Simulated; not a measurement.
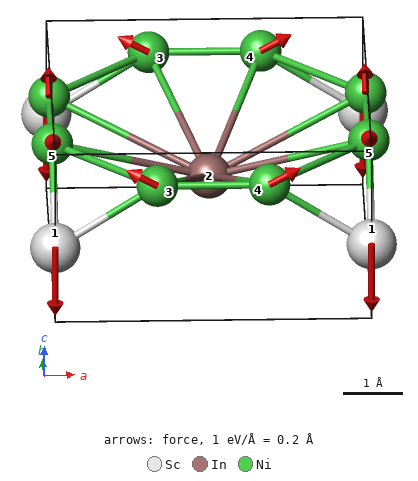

Starting geometry of a crystal of ScInNi₄ (a generated structure, set up in P4mm) (coarse preliminary run) with the computed forces as red arrows. The picture is a ball-and-stick view of the cell of the calculation, seen from a free direction.

Level of theory: DFT PBE, scalar-relativistic, plane waves, PAW. Set-up: plane-wave cutoff 420 eV; k-point mesh 4 × 4 × 6; occupations gaussian; smearing width 0.1 eV; collinear spin; cell and atoms relaxed; force threshold 0.04 eV/Å; at most 70 steps.

**Is this structure relaxed? If not, where do the atoms go?**

It isn't relaxed: the largest force vector, on the Sc atom, is 6.47 eV/Å. The final displacements follow the starting forces only in part (cosine between the two patterns 0.41). Over 10 accepted moves (12 points after the start) the energy falls by 705 meV per atom. The largest force component goes from 6.5 to 0.036 eV/Å. Pressure: 21.14 GPa at the start and 0.07 GPa at the end. At 2 points the geometry stayed and the basis and grid were re-selected for the new cell (energy shift of 34.9 meV per atom at most each time). The In atom moves most relative to the cell: 1.31 Å along +c. By element the largest moves are In 1.31 Å, Sc 0.72 Å, Ni 0.20 Å. The volume changes by +28.0 %, with a = b 5.448 → 5.351 Å (−1.8 %), c 3.177 → 4.213 Å (+32.6 %). Among the contacts that change: Sc–Sc 3.177 → 4.213 Å, In–In 3.177 → 4.213 Å, Ni–Sc 2.103 → 2.637 Å, Ni–Ni 1.930 → 2.178 Å. The space group (tolerance 0.01 Å) goes from P4mm (No. 99) to P4/mmm (No. 123). The program noted that the starting moments weren't kept. The run may lie on a higher electronic state than the lowest, so the end point isn't shown to be the ground-state structure. The run took 82 s on 4 threads of Intel(R) Xeon(R) 6975P-C (Granite Rapids) (shared host), peak memory 0.7 GiB.
